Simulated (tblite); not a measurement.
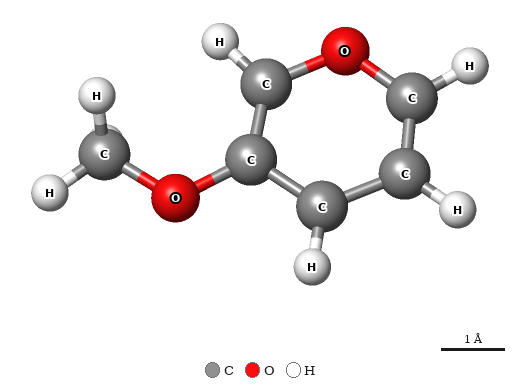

Starting structure of C6H7O2 (multiplicity 2). The picture is a ball-and-stick view, seen at a tilt.

Level of theory: tblite, GFN2-xTB geometry optimisation, gas phase.

```xyz
15

C    -2.4583   -0.7885   -0.4202
O    -1.1596   -1.2743   -0.1871
C    -0.1591   -0.3461   -0.0205
C    -0.2640    1.0074   -0.0784
O     0.8164    1.8569    0.1093
C     2.0587    1.2944    0.3312
C     2.2842   -0.0226    0.3976
C     1.1516   -0.8901    0.2240
H    -3.1318   -1.6481   -0.5175
H    -2.8231   -0.1796    0.4257
H    -2.5089   -0.2190   -1.3561
H    -1.1668    1.5671   -0.2392
H     2.8167    2.0574    0.4609
H     3.2684   -0.4464    0.5806
H     1.2711   -1.9605    0.2678
```

Question: What does the optimiser find from here?

Answer: The largest moves after the best rigid fit, 0.061 Å, are those of C7, H9, H10, H11 and H14. By element the largest moves are C 0.061 Å, H 0.061 Å, O 0.029 Å. Near-neighbour distances that change, for instance: C7–C8 1.437 → 1.405 Å, C3–C8 1.440 → 1.418 Å, O2–C3 1.375 → 1.357 Å, C6–C7 1.338 → 1.354 Å. Among the angles between lasting bonds that change: C6–C7–H14 123.0° → 119.4°, C3–C8–C7 120.6° → 117.0°, O2–C3–C4 127.7° → 124.5°. After 28 geometry steps the energy has fallen by 0.111 eV.

The structure at the end:

```xyz
15

C    -2.4326   -0.7558   -0.4147
O    -1.1392   -1.2558   -0.1775
C    -0.1233   -0.3701   -0.0164
C    -0.2656    0.9847   -0.0689
O     0.7909    1.8543    0.1000
C     2.0180    1.2986    0.3283
C     2.2254   -0.0382    0.3925
C     1.1564   -0.9332    0.2215
H    -3.0741   -1.6304   -0.5090
H    -2.7806   -0.1366    0.4179
H    -2.4726   -0.1729   -1.3402
H    -1.1811    1.5218   -0.2419
H     2.7791    2.0507    0.4471
H     3.2199   -0.4104    0.5764
H     1.2751   -1.9986    0.2631
```

After the run, drawn alike:

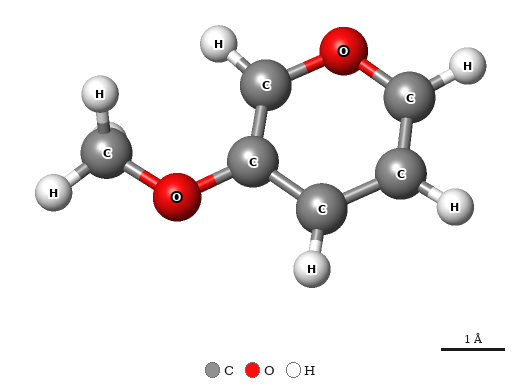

Cost: the GFN2-xTB geometry optimisation behind this (15 atoms in its input) needed 0.16 s of wall time on one thread of Arm Neoverse V1, with a peak memory of 0.18 GiB. The host was shared with other jobs, which can slow a run.
